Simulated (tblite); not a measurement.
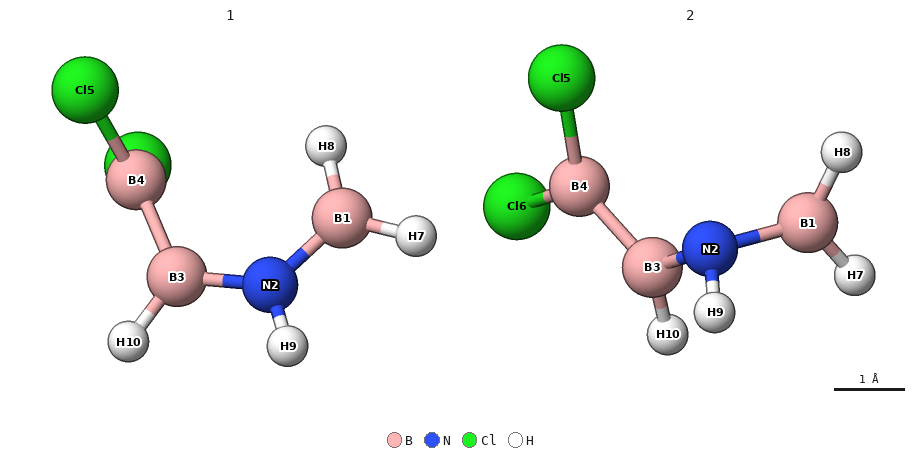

Two geometries of B3NH4Cl2, drawn at one scale. One is the start of a relaxation, the other its converged end. A ball-and-stick model, seen at a tilt.

Method: GFN2-xTB geometry optimisation, gas phase (tblite). 

### Which one is relaxed?

Structure 1 is the relaxed one. The largest move after the best rigid fit is that of H10, 1.60 Å. By element the largest moves are H 1.60 Å, Cl 1.30 Å, N 0.80 Å, B 0.39 Å. Near-neighbour distances that change, for instance: N2–B3 1.544 → 1.412 Å, B4–Cl6 1.845 → 1.730 Å, B1–N2 1.517 → 1.412 Å, B4–Cl5 1.827 → 1.729 Å. Among the angles between lasting bonds that change: B1–N2–B3 107.3° → 128.1°, B3–N2–H9 106.3° → 116.2°, B1–N2–H9 107.5° → 115.7°. Groups turn about B3–B4 by about 90°. Over 90 geometry steps the energy falls by 2.237 eV. Cost: 1.4 s on 1 thread of Intel(R) Xeon(R) Processor @ 2.50GHz, with other jobs on the host.
